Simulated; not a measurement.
## Run report: Ti24O48H (charge +1), geometry relaxation (part 1 of 2)

The run: geometry relaxation of Ti24O48H (defect cell, 73 atoms in the cell, total charge +1). Method and program: DFT, PBEsol, PAW, plane waves.

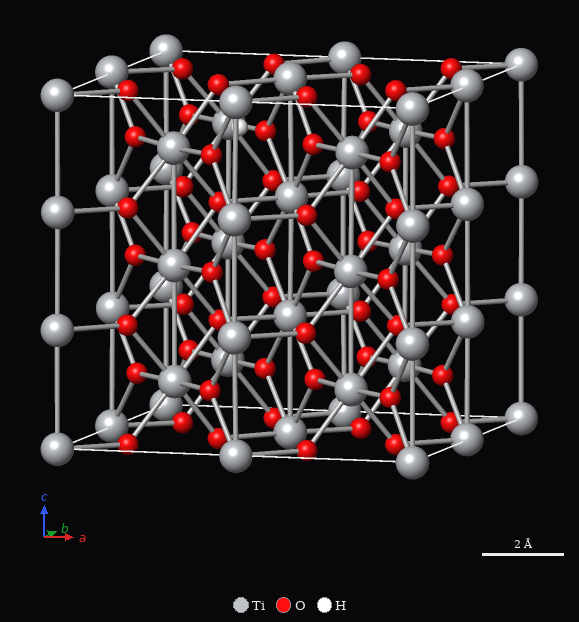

The input geometry (ball-and-stick view of the cell of the calculation, seen slightly off an axis).

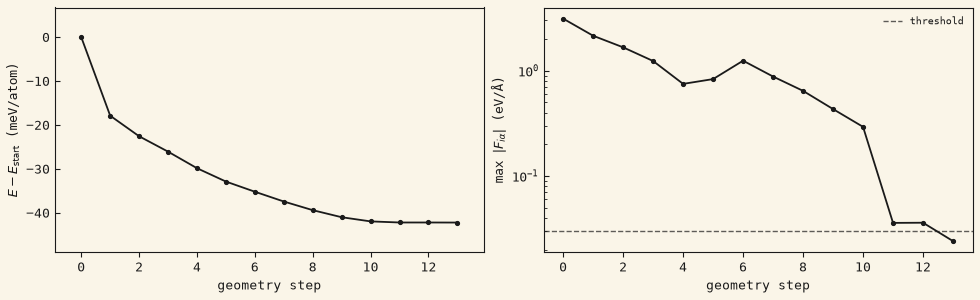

Progress of the relaxation, step by step (the first geometry is step 0 here and step 1 in the log).

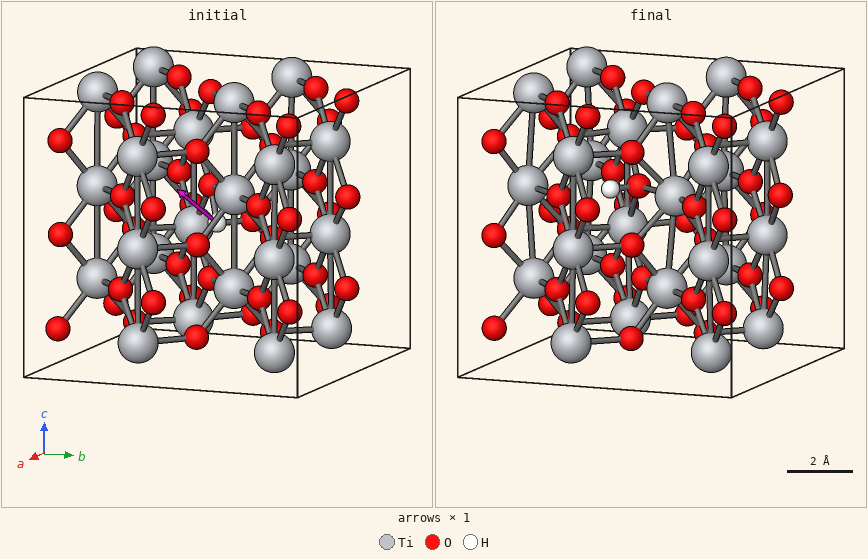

Before (left) and after (right) the relaxation, at one scale (ball-and-stick view of the cell of the calculation (origin shifted), seen slightly off an axis). The pink arrows give the displacements, at true length. The atom that moves furthest is H73 (1.66 Å). Largest moves by element: H 1.66 Å, O 0.24 Å, Ti 0.22 Å. The lattice vectors keep their values. Distances before and after: O37–H73 1.237 → 0.996 Å, Ti13–O37 1.953 → 2.119 Å, Ti15–O37 1.965 → 2.117 Å, Ti17–O53 1.943 → 2.079 Å. Among the angles that change: Ti13–O37–H73 167.8° → 100.7°, Ti15–O37–H73 68.2° → 100.5°, Ti10–O37–H73 63.2° → 93.2°. The energy falls by 42.2 meV per atom in 13 geometry steps. The largest force component goes from 3.1 to 0.024 eV/Å. (Atoms are counted from 1 in the order of the input.)

These pictures come from the run below.

Input
```yaml
crystal:
  lattice:
    - [9.182828, 0.000000, 0.000000]
    - [0.000000, 9.182828, 0.000000]
    - [0.000000, 0.000000, 8.816612]
  atoms:
    - { symbol: Ti, position: [0.000206, 0.995032, 0.999111] }
    - { symbol: Ti, position: [0.999118, 0.998221, 0.334423] }
    - { symbol: Ti, position: [0.999801, 0.999824, 0.667644] }
    - { symbol: Ti, position: [0.999128, 0.499603, 0.001701] }
    - { symbol: Ti, position: [0.999889, 0.503899, 0.333875] }
    - { symbol: Ti, position: [0.000029, 0.499990, 0.666209] }
    - { symbol: Ti, position: [0.501664, 0.000075, 0.998004] }
    - { symbol: Ti, position: [0.497226, 0.999781, 0.332613] }
    - { symbol: Ti, position: [0.498114, 0.997807, 0.666701] }
    - { symbol: Ti, position: [0.500793, 0.501024, 0.002400] }
    - { symbol: Ti, position: [0.500889, 0.499540, 0.331768] }
    - { symbol: Ti, position: [0.504726, 0.500791, 0.668058] }
    - { symbol: Ti, position: [0.252388, 0.249972, 0.168299] }
    - { symbol: Ti, position: [0.251940, 0.248356, 0.496409] }
    - { symbol: Ti, position: [0.249962, 0.249267, 0.828081] }
    - { symbol: Ti, position: [0.250073, 0.746719, 0.166530] }
    - { symbol: Ti, position: [0.249144, 0.751578, 0.498211] }
    - { symbol: Ti, position: [0.252702, 0.747868, 0.836116] }
    - { symbol: Ti, position: [0.749780, 0.248713, 0.164880] }
    - { symbol: Ti, position: [0.748270, 0.251159, 0.498181] }
    - { symbol: Ti, position: [0.751918, 0.250940, 0.834449] }
    - { symbol: Ti, position: [0.746797, 0.749319, 0.171129] }
    - { symbol: Ti, position: [0.749258, 0.749320, 0.499719] }
    - { symbol: Ti, position: [0.750229, 0.748935, 0.832905] }
    - { symbol: O, position: [0.149823, 0.155015, 0.998503] }
    - { symbol: O, position: [0.148449, 0.153060, 0.335505] }
    - { symbol: O, position: [0.150787, 0.150489, 0.667198] }
    - { symbol: O, position: [0.151708, 0.650244, 0.998047] }
    - { symbol: O, position: [0.152563, 0.654662, 0.331852] }
    - { symbol: O, position: [0.152243, 0.651711, 0.665080] }
    - { symbol: O, position: [0.653414, 0.155092, 0.000235] }
    - { symbol: O, position: [0.650762, 0.152043, 0.332507] }
    - { symbol: O, position: [0.654979, 0.148424, 0.666206] }
    - { symbol: O, position: [0.652977, 0.651477, 0.000938] }
    - { symbol: O, position: [0.652675, 0.650737, 0.332141] }
    - { symbol: O, position: [0.649088, 0.653764, 0.670178] }
    - { symbol: O, position: [0.344758, 0.350058, 0.998162] }
    - { symbol: O, position: [0.346959, 0.351138, 0.333079] }
    - { symbol: O, position: [0.347495, 0.348559, 0.666109] }
    - { symbol: O, position: [0.348319, 0.851862, 0.992910] }
    - { symbol: O, position: [0.346626, 0.847125, 0.335811] }
    - { symbol: O, position: [0.346538, 0.847187, 0.664822] }
    - { symbol: O, position: [0.845590, 0.346771, 0.000712] }
    - { symbol: O, position: [0.850206, 0.348360, 0.336848] }
    - { symbol: O, position: [0.845613, 0.347108, 0.666358] }
    - { symbol: O, position: [0.848915, 0.845027, 0.000600] }
    - { symbol: O, position: [0.851985, 0.843606, 0.334574] }
    - { symbol: O, position: [0.842404, 0.843939, 0.668394] }
    - { symbol: O, position: [0.099596, 0.402372, 0.166619] }
    - { symbol: O, position: [0.095124, 0.401593, 0.500130] }
    - { symbol: O, position: [0.095713, 0.400498, 0.834847] }
    - { symbol: O, position: [0.093274, 0.903581, 0.168225] }
    - { symbol: O, position: [0.101757, 0.903368, 0.500932] }
    - { symbol: O, position: [0.094644, 0.901722, 0.834206] }
    - { symbol: O, position: [0.600187, 0.404923, 0.168032] }
    - { symbol: O, position: [0.596875, 0.401796, 0.502809] }
    - { symbol: O, position: [0.595026, 0.404765, 0.832350] }
    - { symbol: O, position: [0.594840, 0.902708, 0.169021] }
    - { symbol: O, position: [0.598832, 0.896827, 0.496578] }
    - { symbol: O, position: [0.598130, 0.905545, 0.833964] }
    - { symbol: O, position: [0.399225, 0.095904, 0.167273] }
    - { symbol: O, position: [0.403806, 0.099851, 0.501336] }
    - { symbol: O, position: [0.403175, 0.095598, 0.833603] }
    - { symbol: O, position: [0.400933, 0.596181, 0.167397] }
    - { symbol: O, position: [0.400435, 0.598302, 0.502485] }
    - { symbol: O, position: [0.401749, 0.598705, 0.838375] }
    - { symbol: O, position: [0.906112, 0.098289, 0.166467] }
    - { symbol: O, position: [0.900279, 0.096939, 0.500872] }
    - { symbol: O, position: [0.905005, 0.100377, 0.832427] }
    - { symbol: O, position: [0.900078, 0.600218, 0.166298] }
    - { symbol: O, position: [0.901013, 0.595900, 0.506429] }
    - { symbol: O, position: [0.903988, 0.602582, 0.835552] }
    - { symbol: H, position: [0.391754, 0.392203, 0.874217] }
  symmetry: { detect: false }
kpoints:
  mp_grid: { grid: [1, 1, 1], shift: [0.25, 0.25, 0.25] }
hamiltonian:
  xc: pbesol
total_charge: 1
scf:
  occupations: { method: fermi_dirac, width: 0.01 }
relax:
  f_tol: 0.03
  max_steps: 80
  escape_saddle: false
  adjacent_minimum: "off"
output:
  forces: true
  eigenvalues: true
  populations: true
  charged_corrections: { epsilon: 100 }
```

Run as:
```bash
dft run in.yaml --threads 8 --pin off --max-ram 17100MiB --runs-dir r --events-out ev --progress --plain
```

The program's output
```
Pseudopotentials: kind: paw
Functional definition: PBEsol
  exchange = pbesol_x
  correlation = pbesol_c
Crystal: 73 atoms, lattice volume = 743.455 Å³
Basis set: ecut = 420 eV, 14577 PW (Γ), exchange–correlation on 128×128×120 points (8 copies of the dense FFT grid, shifted against one another)
Bands: 361, of which v1, the nominal top of the filled ones, is band 288 counted from 1 (287 counted from 0)
Symmetry: 1 space group operations
k-points: 1
Non-local potential: Ti, projectors of the file, l = 0: 3, l = 1: 2, l = 2: 3, l = 3: 1
Non-local potential: O, projectors of the file, l = 0: 2, l = 1: 2, l = 2: 1
Non-local potential: H, projectors of the file, l = 0: 2, l = 1: 1
PAW form: soft (Blöchl's): semilocal exchange-correlation on the pseudo side does not see the compensation charge
PAW frozen core: Ti, regenerated for the run's functional, and the local potential with it (the file was generated under x = pbe(κ = 0.804, μ = 0.2195149727645171), c = pbe(β = 0.06672455060314922))
PAW frozen core: O, regenerated for the run's functional, and the local potential with it (the file was generated under x = pbe(κ = 0.804, μ = 0.2195149727645171), c = pbe(β = 0.06672455060314922))
PAW one-centre angular grid: Ti, 590 points (default); XC on 64 Gauss nodes
PAW one-centre angular grid: O, 110 points (default); XC on 64 Gauss nodes
PAW one-centre angular grid: H, 110 points (default); XC on 64 Gauss nodes
Initial density: superposition of atomic densities (neutral atoms scaled as one to the charged cell's electrons: chi_scale 0, normalization atom), corrected by the library's trained network
Initial wavefunctions: pseudopotential atomic-orbital guess
Functional: x = pbesol(κ = 0.804, μ = 0.12345679012345678), c = pbesol(β = 0.046)
SCF iter   1: F=—  HF=-86419.385210 eV  |F-HF|=—  |Δ(HF+E_count)|=         —  Δρ=1.94e-2  dr2=2.59e0  ethr=1.77e-3  ⟨swp⟩=5.0  Hψ=1279  notcnv=0  defer=21
preconditioner: auto → Resta (q_TF=auto, 2.615 Å⁻¹)  ε∞=9.1  [insulator: Δε(μ)=1.826 eV  Ē_g=9.392 eV  σ=0.010 eV  W_gap=1.00  n_scr=234 (ndim 8)  ℏωp=26.7 eV  f_vac=0.017  D(μ)=0.00/eV (n_scr^D=0)  ε∞_Penn≈9.1]
SCF iter   2: F=—  HF=-86419.001869 eV  |F-HF|=—  |Δ(HF+E_count)|=   3.83e-1  Δρ=9.72e-3  dr2=6.34e-1  ethr=4.51e-4  ⟨swp⟩=2.0  Hψ=566  notcnv=0  defer=66
SCF iter   3: F=—  HF=-86418.896656 eV  |F-HF|=—  |Δ(HF+E_count)|=   1.05e-1  Δρ=2.48e-3  dr2=3.97e-2  ethr=1.10e-4  ⟨swp⟩=2.0  Hψ=445  notcnv=0  defer=66
SCF iter   4: F=—  HF=-86418.892308 eV  |F-HF|=—  |Δ(HF+E_count)|=   4.35e-3  Δρ=6.65e-4  dr2=4.15e-3  ethr=6.89e-6  ⟨swp⟩=4.0  Hψ=592  notcnv=0  defer=66
SCF iter   5: F=—  HF=-86418.891960 eV  |F-HF|=—  |Δ(HF+E_count)|=   3.48e-4  Δρ=4.00e-4  dr2=1.19e-3  ethr=7.21e-7  ⟨swp⟩=2.0  Hψ=560  notcnv=0  defer=66
SCF iter   6: F=—  HF=-86418.891828 eV  |F-HF|=—  |Δ(HF+E_count)|=   1.32e-4  Δρ=1.65e-4  dr2=2.02e-4  ethr=2.07e-7  ⟨swp⟩=2.0  Hψ=589  notcnv=0  defer=66
SCF iter   7: F=—  HF=-86418.891806 eV  |F-HF|=—  |Δ(HF+E_count)|=   2.25e-5  Δρ=5.54e-5  dr2=2.59e-5  ethr=3.51e-8  ⟨swp⟩=2.0  Hψ=487  notcnv=0  defer=66
SCF iter   8: F=-86418.891803 eV  HF=-86418.891811 eV  |F-HF|=8.78e-6  |Δ(HF+E_count)|=   5.70e-6  Δρ=3.81e-5  dr2=1.13e-5  ethr=3.91e-9  ⟨swp⟩=10.0  Hψ=1463  notcnv=0
SCF 1 converged in 8 iterations: F = -86418.891803 eV  dr2 = 1.13e-5
  greatest PAW one-centre occupation: 0.999 electrons in one spin orbital (limit 2), on the Ti atom at site 16 (counted from 0), in its partial waves of l = 0
relax step   1: F+E_penalty+E_count = -86418.89180258 eV  Δ(F+E_penalty+E_count) = +0.000e0 eV  max|allowed force component| = 3.123e0 eV/Å  Δτ_max = 0.0000 Å  (8 SCF iters, dr2 threshold 2.25e-5 eV, accepted)
Initial density: handed on by an earlier stage of this run
Initial wavefunctions: those handed on with the density
iter 1 solved again at ethr=3.44e-5 eV; its pass at ethr=3.10e-3 eV (dr2=1.98e-1 eV) is discarded
SCF iter   1: F=—  HF=-86420.225904 eV  |F-HF|=—  |Δ(HF+E_count)|=         —  Δρ=7.00e-3  dr2=1.99e-1  ethr=3.44e-5  ⟨swp⟩=2.0  Hψ=1102  notcnv=0  defer=66
preconditioner: auto → Resta (q_TF=auto, 2.615 Å⁻¹)  ε∞=8.8  [insulator: Δε(μ)=2.155 eV  Ē_g=9.560 eV  σ=0.010 eV  W_gap=1.00  n_scr=234 (ndim 8)  ℏωp=26.7 eV  f_vac=0.014  D(μ)=0.00/eV (n_scr^D=0)  ε∞_Penn≈8.8]
SCF iter   2: F=—  HF=-86420.200318 eV  |F-HF|=—  |Δ(HF+E_count)|=   2.56e-2  Δρ=3.47e-3  dr2=3.55e-2  ethr=3.44e-5  ⟨swp⟩=6.0  Hψ=565  notcnv=0  defer=66
SCF iter   3: F=—  HF=-86420.197810 eV  |F-HF|=—  |Δ(HF+E_count)|=   2.51e-3  Δρ=1.71e-3  dr2=1.09e-2  ethr=6.16e-6  ⟨swp⟩=2.0  Hψ=512  notcnv=0  defer=66
SCF iter   4: F=—  HF=-86420.197240 eV  |F-HF|=—  |Δ(HF+E_count)|=   5.70e-4  Δρ=4.60e-4  dr2=1.68e-3  ethr=1.89e-6  ⟨swp⟩=3.0  Hψ=566  notcnv=0  defer=66
SCF iter   5: F=—  HF=-86420.197062 eV  |F-HF|=—  |Δ(HF+E_count)|=   1.79e-4  Δρ=2.06e-4  dr2=3.08e-4  ethr=2.92e-7  ⟨swp⟩=2.0  Hψ=486  notcnv=0  defer=66
SCF iter   6: F=-86420.197024 eV  HF=-86420.197052 eV  |F-HF|=2.80e-5  |Δ(HF+E_count)|=   9.86e-6  Δρ=9.51e-5  dr2=6.71e-5  ethr=1.74e-8  ⟨swp⟩=8.0  Hψ=1793  notcnv=0
SCF 2 converged in 6 iterations: F = -86420.197024 eV  dr2 = 6.71e-5
  greatest PAW one-centre occupation: 0.999 electrons in one spin orbital (limit 2), on the Ti atom at site 23 (counted from 0), in its partial waves of l = 0
relax step   2: F+E_penalty+E_count = -86420.19702367 eV  Δ(F+E_penalty+E_count) = -1.305e0 eV  max|allowed force component| = 2.147e0 eV/Å  Δτ_max = 0.1118 Å  (6 SCF iters, dr2 threshold 1.00e-4 eV, accepted)
SCF iter   1: F=—  HF=-86420.546593 eV  |F-HF|=—  |Δ(HF+E_count)|=         —  Δρ=3.10e-3  dr2=3.88e-2  ethr=1.04e-4  ⟨swp⟩=4.0  Hψ=896  notcnv=0  defer=66
preconditioner: auto → Resta (q_TF=auto, 2.615 Å⁻¹)  ε∞=8.8  [insulator: Δε(μ)=2.154 eV  Ē_g=9.554 eV  σ=0.010 eV  W_gap=1.00  n_scr=234 (ndim 8)  ℏωp=26.7 eV  f_vac=0.014  D(μ)=0.00/eV (n_scr^D=0)  ε∞_Penn≈8.8]
relax step   3: F+E_penalty+E_count = -86420.53872959 eV  Δ(F+E_penalty+E_count) = -3.417e-1 eV  max|allowed force component| = 1.667e0 eV/Å  Δτ_max = 0.1143 Å  (5 SCF iters, dr2 threshold 1.00e-4 eV, accepted)
preconditioner: auto → Resta (q_TF=auto, 2.615 Å⁻¹)  ε∞=8.8  [insulator: Δε(μ)=2.158 eV  Ē_g=9.556 eV  σ=0.010 eV  W_gap=1.00  n_scr=234 (ndim 8)  ℏωp=26.7 eV  f_vac=0.014  D(μ)=0.00/eV (n_scr^D=0)  ε∞_Penn≈8.8]
relax step   4: F+E_penalty+E_count = -86420.79441862 eV  Δ(F+E_penalty+E_count) = -2.557e-1 eV  max|allowed force component| = 1.236e0 eV/Å  Δτ_max = 0.2000 Å  (6 SCF iters, dr2 threshold 1.00e-4 eV, accepted)
preconditioner: auto → Resta (q_TF=auto, 2.615 Å⁻¹)  ε∞=8.8  [insulator: Δε(μ)=2.165 eV  Ē_g=9.558 eV  σ=0.010 eV  W_gap=1.00  n_scr=234 (ndim 8)  ℏωp=26.7 eV  f_vac=0.014  D(μ)=0.00/eV (n_scr^D=0)  ε∞_Penn≈8.8]
relax step   5: F+E_penalty+E_count = -86421.06954822 eV  Δ(F+E_penalty+E_count) = -2.751e-1 eV  max|allowed force component| = 7.497e-1 eV/Å  Δτ_max = 0.1983 Å  (6 SCF iters, dr2 threshold 1.00e-4 eV, accepted)
preconditioner: auto → Resta (q_TF=auto, 2.615 Å⁻¹)  ε∞=8.8  [insulator: Δε(μ)=2.177 eV  Ē_g=9.558 eV  σ=0.010 eV  W_gap=1.00  n_scr=234 (ndim 8)  ℏωp=26.7 eV  f_vac=0.014  D(μ)=0.00/eV (n_scr^D=0)  ε∞_Penn≈8.8]
relax step   6: F+E_penalty+E_count = -86421.29142487 eV  Δ(F+E_penalty+E_count) = -2.219e-1 eV  max|allowed force component| = 8.326e-1 eV/Å  Δτ_max = 0.2000 Å  (6 SCF iters, dr2 threshold 1.00e-4 eV, accepted)
preconditioner: auto → Resta (q_TF=auto, 2.615 Å⁻¹)  ε∞=8.8  [insulator: Δε(μ)=2.189 eV  Ē_g=9.558 eV  σ=0.010 eV  W_gap=1.00  n_scr=234 (ndim 8)  ℏωp=26.7 eV  f_vac=0.014  D(μ)=0.00/eV (n_scr^D=0)  ε∞_Penn≈8.8]
relax step   7: F+E_penalty+E_count = -86421.46030346 eV  Δ(F+E_penalty+E_count) = -1.689e-1 eV  max|allowed force component| = 1.245e0 eV/Å  Δτ_max = 0.1949 Å  (6 SCF iters, dr2 threshold 1.00e-4 eV, accepted)
preconditioner: auto → Resta (q_TF=auto, 2.615 Å⁻¹)  ε∞=8.8  [insulator: Δε(μ)=2.200 eV  Ē_g=9.565 eV  σ=0.010 eV  W_gap=1.00  n_scr=234 (ndim 8)  ℏωp=26.7 eV  f_vac=0.014  D(μ)=0.00/eV (n_scr^D=0)  ε∞_Penn≈8.8]
relax step   8: F+E_penalty+E_count = -86421.62292899 eV  Δ(F+E_penalty+E_count) = -1.626e-1 eV  max|allowed force component| = 8.801e-1 eV/Å  Δτ_max = 0.2000 Å  (5 SCF iters, dr2 threshold 1.00e-4 eV, accepted)
preconditioner: auto → Resta (q_TF=auto, 2.615 Å⁻¹)  ε∞=8.8  [insulator: Δε(μ)=2.207 eV  Ē_g=9.567 eV  σ=0.010 eV  W_gap=1.00  n_scr=234 (ndim 8)  ℏωp=26.7 eV  f_vac=0.014  D(μ)=0.00/eV (n_scr^D=0)  ε∞_Penn≈8.8]
relax step   9: F+E_penalty+E_count = -86421.76682541 eV  Δ(F+E_penalty+E_count) = -1.439e-1 eV  max|allowed force component| = 6.435e-1 eV/Å  Δτ_max = 0.2000 Å  (6 SCF iters, dr2 threshold 1.00e-4 eV, accepted)
preconditioner: auto → Resta (q_TF=auto, 2.615 Å⁻¹)  ε∞=8.8  [insulator: Δε(μ)=2.217 eV  Ē_g=9.569 eV  σ=0.010 eV  W_gap=1.00  n_scr=234 (ndim 8)  ℏωp=26.7 eV  f_vac=0.014  D(μ)=0.00/eV (n_scr^D=0)  ε∞_Penn≈8.8]
relax step  10: F+E_penalty+E_count = -86421.88414006 eV  Δ(F+E_penalty+E_count) = -1.173e-1 eV  max|allowed force component| = 4.322e-1 eV/Å  Δτ_max = 0.2000 Å  (6 SCF iters, dr2 threshold 1.00e-4 eV, accepted)
preconditioner: auto → Resta (q_TF=auto, 2.615 Å⁻¹)  ε∞=8.8  [insulator: Δε(μ)=2.227 eV  Ē_g=9.575 eV  σ=0.010 eV  W_gap=1.00  n_scr=234 (ndim 8)  ℏωp=26.7 eV  f_vac=0.014  D(μ)=0.00/eV (n_scr^D=0)  ε∞_Penn≈8.8]
relax step  11: F+E_penalty+E_count = -86421.95346765 eV  Δ(F+E_penalty+E_count) = -6.933e-2 eV  max|allowed force component| = 2.930e-1 eV/Å  Δτ_max = 0.2000 Å  (6 SCF iters, dr2 threshold 8.43e-5 eV, accepted)
preconditioner: auto → Resta (q_TF=auto, 2.615 Å⁻¹)  ε∞=8.8  [insulator: Δε(μ)=2.237 eV  Ē_g=9.583 eV  σ=0.010 eV  W_gap=1.00  n_scr=234 (ndim 8)  ℏωp=26.7 eV  f_vac=0.014  D(μ)=0.00/eV (n_scr^D=0)  ε∞_Penn≈8.8]
SCF 12 converged in 6 iterations: F = -86421.971613 eV  dr2 = 1.74e-5
  greatest PAW one-centre occupation: 0.999 electrons in one spin orbital (limit 2), on the Ti atom at site 3 (counted from 0), in its partial waves of l = 0
relax step  12: F+E_penalty+E_count = -86421.97161274 eV  Δ(F+E_penalty+E_count) = -1.815e-2 eV  max|allowed force component| = 3.586e-2 eV/Å  Δτ_max = 0.1158 Å  (6 SCF iters, dr2 threshold 3.87e-5 eV, accepted)
iter 1 solved again at ethr=3.04e-9 eV; its pass at ethr=3.10e-3 eV (dr2=1.75e-5 eV) is discarded
SCF iter   1: F=—  HF=-86421.972272 eV  |F-HF|=—  |Δ(HF+E_count)|=         —  Δρ=4.61e-5  dr2=1.75e-5  ethr=3.04e-9  ⟨swp⟩=1.0  Hψ=840  notcnv=0
preconditioner: auto → Resta (q_TF=auto, 2.615 Å⁻¹)  ε∞=8.8  [insulator: Δε(μ)=2.240 eV  Ē_g=9.585 eV  σ=0.010 eV  W_gap=1.00  n_scr=234 (ndim 8)  ℏωp=26.7 eV  f_vac=0.014  D(μ)=0.00/eV (n_scr^D=0)  ε∞_Penn≈8.8]
SCF iter   2: F=—  HF=-86421.971621 eV  |F-HF|=—  |Δ(HF+E_count)|=   6.52e-4  Δρ=2.63e-5  dr2=6.31e-6  ethr=3.04e-9  ⟨swp⟩=2.0  Hψ=441  notcnv=0
SCF iter   3: F=—  HF=-86421.971621 eV  |F-HF|=—  |Δ(HF+E_count)|=   1.83e-7  Δρ=1.58e-5  dr2=2.93e-6  ethr=1.10e-9  ⟨swp⟩=2.0  Hψ=439  notcnv=0
SCF iter   4: F=—  HF=-86421.971621 eV  |F-HF|=—  |Δ(HF+E_count)|=   5.33e-7  Δρ=8.07e-6  dr2=5.09e-7  ethr=5.09e-10  ⟨swp⟩=2.0  Hψ=487  notcnv=0
SCF iter   5: F=-86421.971621 eV  HF=-86421.971621 eV  |F-HF|=1.02e-10  |Δ(HF+E_count)|=   6.85e-8  Δρ=3.05e-6  dr2=3.47e-8  ethr=1.74e-11  ⟨swp⟩=3.0  Hψ=1327  notcnv=0
SCF 13 converged in 5 iterations: F = -86421.971621 eV  dr2 = 3.47e-8
relax step  13: F+E_penalty+E_count = -86421.97162115 eV  Δ(F+E_penalty+E_count) = -8.415e-6 eV  max|allowed force component| = 3.600e-2 eV/Å  Δτ_max = 0.0000 Å  (5 SCF iters, accepted)
```

A run of the PBEsol relaxation behind this (73 atoms in its input) took 12 s (wall time) on one NVIDIA GB200 GPU, with 8 threads of Arm Neoverse V2. The host was shared, so the time is rough. The program was a development build.
